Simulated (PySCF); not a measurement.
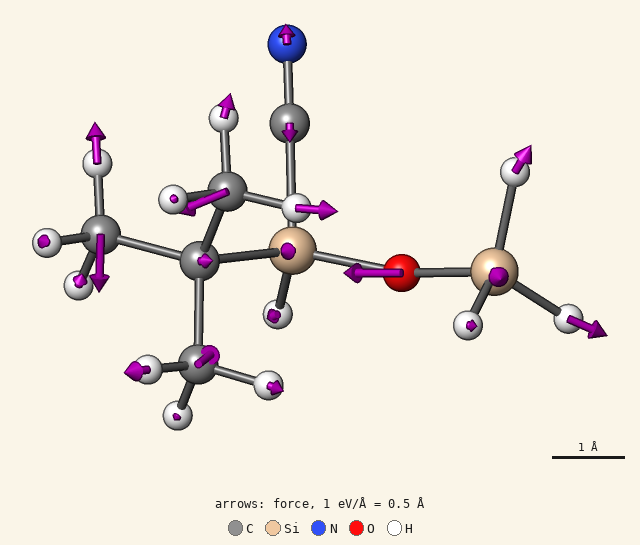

Starting geometry of C$_{5}$H$_{13}$NOSi$_{2}$ with the computed forces as purple arrows. A ball-and-stick model, seen from a free direction.

The start comes from GFN2-xTB. Its atoms were then displaced at random by about 0.01 Å.

The calculation used PBE0-D3(BJ)/def2-SVP geometry optimisation, gas phase (PySCF). 

### Is this structure relaxed? If not, where do the atoms go?

It isn't relaxed: the largest force vector, on the O atom, is 2.01 eV/Å. The final displacements have little in common with the starting forces (cosine between the two patterns 0.04). After 23 geometry steps the energy has fallen by 6.95 kcal/mol. An H atom moves most after the best rigid fit: 0.76 Å. By element the largest moves are H 0.76 Å, N 0.31 Å, O 0.30 Å, Si 0.23 Å, C 0.22 Å. Among the contacts that change: O–Si 1.600 → 1.663 Å, H–Si 1.433 → 1.489 Å, C–H 1.068 → 1.102 Å, C–Si 1.910 → 1.883 Å. Bond angles that change, for instance: Si–O–Si 159.0° → 148.4°, O–Si–H 105.3° → 109.3°, H–Si–H 114.1° → 110.1°. Among other motions, groups turn about O–Si by about 50°, O–Si by about 35°. Cost: 6.4 min on 1 thread of AMD EPYC 9R14 (shared host).
